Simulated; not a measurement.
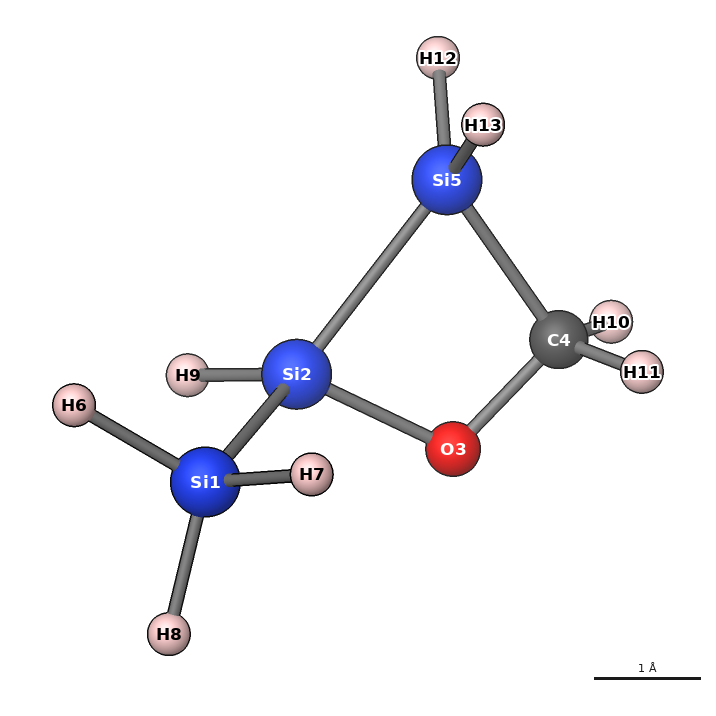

Orthographic view with a scale bar. Computed geometry: PBE-D4/def2-SVP optimisation. No frequency run is at hand to confirm it as a minimum.

Reconstruct the coordinates (Å) as seen: x to the right, y up, z towards the viewer, origin at the mean of the atomic positions.

```xyz
13
CH8OSi3
Si  -1.61  -1.23   1.39
Si  -0.75  -0.20  -0.55
O    0.74  -0.91  -1.05
C    1.74   0.13  -0.93
Si   0.68   1.65  -0.32
H   -2.86  -0.50   1.82
H   -0.60  -1.15   2.50
H   -1.96  -2.67   1.14
H   -1.78  -0.21  -1.65
H    2.24   0.30  -1.91
H    2.53  -0.18  -0.21
H    0.60   2.80  -1.28
H    1.03   2.17   1.05
```

Cost: a run of the calculation behind this (13 atoms in its input) took 22 s (wall time) on 4 threads of Arm Neoverse V1. The host was shared with other jobs. The program was a development build.
